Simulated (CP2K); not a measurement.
# C4H7Br (SMILES CC/C=C/Br): PM6

What is the vertical electron affinity of C4H7Br at PM6? 

Program for the calculation: CP2K 2026.2.

4 further runs of the same task are left out: 4 set aside as unsound or not needed.

### 1 The system as given

The species is C4H7Br (12 atoms), meant as a singlet with charge 0. SMILES: `CC/C=C/Br`. Geometry: relaxed at GFN2-xTB. This is one conformer, not always the lowest.

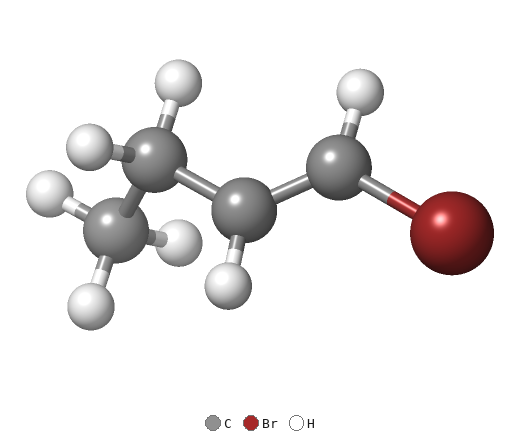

The structure, seen from a chosen angle (carbon grey, bromine red, hydrogen white).

### 2 Energy and gradient at PM6

Contents of calc.inp:

```
&GLOBAL
  PROJECT calc
  RUN_TYPE ENERGY_FORCE
  PRINT_LEVEL MEDIUM
&END GLOBAL

&FORCE_EVAL
  METHOD QS
  &DFT
    &QS
      METHOD PM6
      EPS_DEFAULT 1.0E-10
      &SE
        &COULOMB
          CUTOFF [angstrom] 50
          RC_RANGE [angstrom] 0
        &END COULOMB
        &EXCHANGE
          CUTOFF [angstrom] 50
          RC_RANGE [angstrom] 0
        &END EXCHANGE
      &END SE
    &END QS
    &POISSON
      PERIODIC NONE
      POISSON_SOLVER ANALYTIC
    &END POISSON
    &SCF
      SCF_GUESS ATOMIC
      EPS_SCF 1.0E-07
      MAX_SCF 150
      ADDED_MOS 8
      &DIAGONALIZATION
        ALGORITHM STANDARD
      &END DIAGONALIZATION
      &MIXING
        METHOD DIRECT_P_MIXING
        ALPHA 0.4
      &END MIXING
    &END SCF
    &PRINT
      &MOMENTS
        PERIODIC F
        REFERENCE COM
        MAX_MOMENT 1
      &END MOMENTS
      &MO ON
        ENERGIES T
        OCCUPATION_NUMBERS T
        NDIGITS 6
        &EACH
          QS_SCF 0
        &END EACH
        ADD_LAST NUMERIC
      &END MO
      &HIRSHFELD OFF
      &END HIRSHFELD
    &END PRINT
  &END DFT
  &SUBSYS
    &CELL
      ABC 12.6 12.9 15.6
      PERIODIC NONE
    &END CELL
    &COORD
      UNIT bohr
      C     -1.1074740     1.2771714     2.6505110
      C      1.0244205     0.0545942     1.1319837
      C      0.0059526    -1.2622615    -1.1483299
      C      0.6480816    -0.6660151    -3.4832188
      Br    -0.6858383    -2.3501390    -6.3524844
      H     -0.3509032     2.1976381     4.3239957
      H     -2.0792657     2.6854142     1.5124990
      H     -2.4754278    -0.1359280     3.2436582
      H      1.9908265    -1.3326916     2.3209427
      H      2.3973633     1.4875924     0.5672202
      H     -1.3453905    -2.7551640    -0.7965385
      H      1.9776929     0.7997699    -3.9702390
    &END COORD
    &TOPOLOGY
      &CENTER_COORDINATES
      &END CENTER_COORDINATES
    &END TOPOLOGY
  &END SUBSYS
  &PRINT
    &FORCES ON
    &END FORCES
  &END PRINT
&END FORCE_EVAL
```

The run is started by

```sh
$ OMP_NUM_THREADS=1 cp2k.psmp -i calc.inp > calc.out 2>&1
```

The program printed, cut to the lines that bear on the results:

```text
CP2K| version string:                                       CP2K version 2026.2
[...]
 GLOBAL| Method name                                                        CP2K
[...]
 GLOBAL| Run type                                                   ENERGY_FORCE
[...]
                             - Atoms:                                         12
[...]
                             - Spherical basis functions:                     32
[...]
 Number of electrons:                                                         30
[...]
     1 P_Mix/Diag. 0.40E+00    0.0     0.67152403       -22.3496334164 -2.23E+01
[...]
    19 DIIS/Diag.  0.34E-07    0.0     0.00000010       -29.8753602204 -2.20E-13
  *** SCF run converged in    19 steps ***
  Core-core repulsion energy [eV]:                           2099.61424076733238
  Core Hamiltonian energy [eV]:                             -1276.73872065934052
  Two-electron integral energy [eV]:                        -3271.65082983503453
  Electronic energy [eV]:                                   -2912.56413557685801
  Total energy [eV]:                                         -812.94989480952574
  Atomic reference energy [eV]:                               813.11294846135013
  Heat of formation [kcal/mol]:                                 3.76010683497587
[...]
 SE_DIPOLE| Moment [Debye]         -0.33370735      -0.64116975      -1.92419862
 SE_DIPOLE| Derivative [a.u.]       0.00000000       0.00000000       0.00000000
 ENERGY| Total FORCE_EVAL ( QS ) energy [hartree]            -29.875360220375349
 FORCES| Atomic forces [hartree/bohr]
 FORCES|   Atom     x               y               z               |f|
 FORCES|      1  4.24875549E-03 -2.13965651E-03 -3.36644097E-03   5.82777642E-03
 FORCES|      2 -6.53690799E-03  2.43820622E-04 -1.07945939E-03   6.62992059E-03
 FORCES|      3 -7.60488825E-03 -6.31723439E-03  5.56232382E-03   1.13437746E-02
 FORCES|      4  6.75682500E-03  5.73812137E-03 -1.11447853E-02   1.42403287E-02
 FORCES|      5 -1.06467494E-03 -1.50132677E-03 -3.10283986E-03   3.60764882E-03
 FORCES|      6 -1.79649213E-05  2.76480453E-03  4.38156236E-03   5.18098017E-03
 FORCES|      7 -3.98289422E-03  4.05569782E-03 -1.10377326E-03   5.79054804E-03
 FORCES|      8 -4.75026922E-03 -1.76119678E-03  2.67968757E-03   5.73128233E-03
 FORCES|      9  7.20057281E-03 -5.10766343E-03  4.92805882E-03   1.01105014E-02
 FORCES|     10  8.13741352E-03  6.31404995E-03  7.75744186E-04   1.03289160E-02
 FORCES|     11 -4.91834922E-03 -5.39824332E-03  5.04320236E-03   8.87496930E-03
 FORCES|     12  2.53238193E-03  3.10882690E-03 -3.57328030E-03   5.37085608E-03
 FORCES| Sum    -2.77555756E-17 -9.15933995E-16  5.34294831E-16
[...]
```

Wall time 0.48 s (1 thread of Arm Neoverse N1, shared host); peak memory 0.14 GiB.

### 3 The doublet anion

Contents of calc.inp:

```
&GLOBAL
    PROJECT_NAME calc
    RUN_TYPE ENERGY_FORCE
    PRINT_LEVEL MEDIUM
&END GLOBAL

&FORCE_EVAL
    METHOD QUICKSTEP
    &DFT
        CHARGE -1
        MULTIPLICITY 2
        UKS T
        &QS
            METHOD PM6
            EPS_DEFAULT 1.0E-10
            &SE
                &COULOMB
                    CUTOFF [angstrom] 50
                    RC_RANGE [angstrom] 0
                &END COULOMB
                &EXCHANGE
                    CUTOFF [angstrom] 50
                    RC_RANGE [angstrom] 0
                &END EXCHANGE
            &END SE
        &END QS
        &POISSON
            PERIODIC NONE
            POISSON_SOLVER ANALYTIC
        &END POISSON
        &SCF
            SCF_GUESS ATOMIC
            EPS_SCF 1.0E-07
            MAX_SCF 150
            ADDED_MOS 8
            &DIAGONALIZATION
                ALGORITHM STANDARD
            &END DIAGONALIZATION
            &MIXING
                METHOD DIRECT_P_MIXING
                ALPHA 0.4
            &END MIXING
        &END SCF
        &PRINT
            &MOMENTS
                PERIODIC F
                REFERENCE COM
                MAX_MOMENT 1
            &END MOMENTS
            &MO ON
                ENERGIES T
                OCCUPATION_NUMBERS T
                NDIGITS 6
                &EACH
                    QS_SCF 0
                &END EACH
                ADD_LAST NUMERIC
            &END MO
            &HIRSHFELD OFF
            &END HIRSHFELD
        &END PRINT
    &END DFT
    &SUBSYS
        &CELL
            ABC 12.6 12.9 15.6
            PERIODIC NONE
        &END CELL
        &COORD
            UNIT bohr
            C     -1.1074740     1.2771714     2.6505110
            C      1.0244205     0.0545942     1.1319837
            C      0.0059526    -1.2622615    -1.1483299
            C      0.6480816    -0.6660151    -3.4832188
            Br    -0.6858383    -2.3501390    -6.3524844
            H     -0.3509032     2.1976381     4.3239957
            H     -2.0792657     2.6854142     1.5124990
            H     -2.4754278    -0.1359280     3.2436582
            H      1.9908265    -1.3326916     2.3209427
            H      2.3973633     1.4875924     0.5672202
            H     -1.3453905    -2.7551640    -0.7965385
            H      1.9776929     0.7997699    -3.9702390
        &END COORD
        &TOPOLOGY
            &CENTER_COORDINATES
            &END CENTER_COORDINATES
        &END TOPOLOGY
    &END SUBSYS
    &PRINT
        &FORCES ON
        &END FORCES
    &END PRINT
&END FORCE_EVAL
```

The run is started by

```sh
$ OMP_NUM_THREADS=1 cp2k.psmp calc.inp > calc.out
```

The program printed, cut to the lines that bear on the results:

```text
CP2K| version string:                                       CP2K version 2026.2
[...]
 GLOBAL| Method name                                                        CP2K
[...]
 GLOBAL| Run type                                                   ENERGY_FORCE
[...]
                             - Atoms:                                         12
[...]
                             - Spherical basis functions:                     32
[...]
 Number of electrons:                                                         16
[...]
     1 P_Mix/Diag. 0.40E+00    0.0     0.34331374       -21.8336838966 -2.18E+01
[...]
    31 DIIS/Diag.  0.45E-07    0.0     0.00000008       -29.8918261680  2.13E-14
  *** SCF run converged in    31 steps ***
  Core-core repulsion energy [eV]:                           2099.61424076733238
  Core Hamiltonian energy [eV]:                             -1310.14865241050256
  Two-electron integral energy [eV]:                        -3205.72708877420928
  Electronic energy [eV]:                                   -2913.01219679760743
  Total energy [eV]:                                         -813.39795603027505
  Atomic reference energy [eV]:                               813.11294846135013
  Heat of formation [kcal/mol]:                                -6.57243119637856
[...]
 SE_DIPOLE| Moment [Debye]         -0.01746741      -1.07804021      -2.57977678
 SE_DIPOLE| Derivative [a.u.]       0.00000000       0.00000000       0.00000000
 ENERGY| Total FORCE_EVAL ( QS ) energy [hartree]            -29.891826167977030
[...]
```

It took 0.56 s on 1 thread of Arm Neoverse N1, shared host; peak memory 0.14 GiB.

### 4 What came out

Level: PM6.

| quantity | value |
| --- | --- |
| singlet C4H7Br: total energy | -29.87536 Eh |
| singlet C4H7Br: dipole moment | 2.06 D |
| singlet C4H7Br: HOMO energy | -9.86 eV |
| singlet C4H7Br: LUMO energy | 0.15 eV |
| singlet C4H7Br: HOMO–LUMO gap | 10.00 eV |
| singlet C4H7Br: heat of formation at this unrelaxed shape | 3.8 kcal/mol |
| singlet C4H7Br: largest force on an atom | 0.732 eV/Å |
| doublet anion: total energy | -29.89183 Eh |
| doublet anion: HOMO energy (highest over α and β) | -1.01 eV |
| doublet anion: LUMO energy (lowest over α and β) | 6.82 eV |
| doublet anion: heat of formation at this unrelaxed shape | -6.6 kcal/mol |
| doublet anion: largest force on an atom | 3.109 eV/Å |
| vertical electron affinity (to the doublet anion) | 0.448 eV |

In words: At fixed nuclei the extra electron is bound by 0.45 eV (43.2 kJ/mol). The largest force (singlet C4H7Br) is 0.73 eV/Å: the shape isn't a stationary point for this species at this level. A minimal valence basis can't be trusted even for the sign of an electron affinity.
